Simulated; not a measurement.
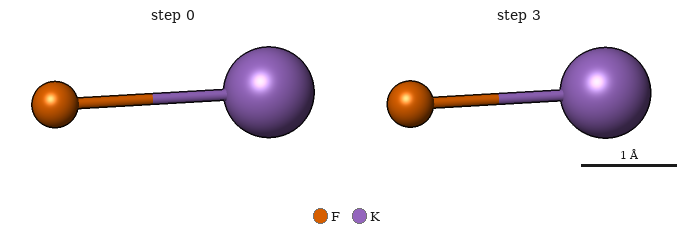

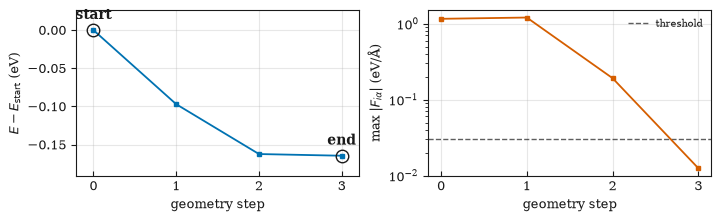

First and last geometry of a relaxation of KF (coarse preliminary run), with the history of the run. Style: ball-and-stick. Shown at a tilt.

The start comes from a force field.

Level of theory: RKS PBE-D4/def2-SVP. Set-up: force threshold 0.03 eV/Å; at most 200 steps.

Q: Did the run converge, and what did it change?

A: It converged. The largest moves after the best rigid fit, 0.10 Å, are those of F and K atoms. By element the largest moves are K 0.10 Å, F 0.10 Å. Near-neighbour distances that change, for instance: F–K 2.353 → 2.147 Å. Over 3 geometry steps the energy falls by 0.165 eV. The largest force component goes from 1.2 to 0.012 eV/Å. The run took of the order of 2 core-seconds on a shared host.
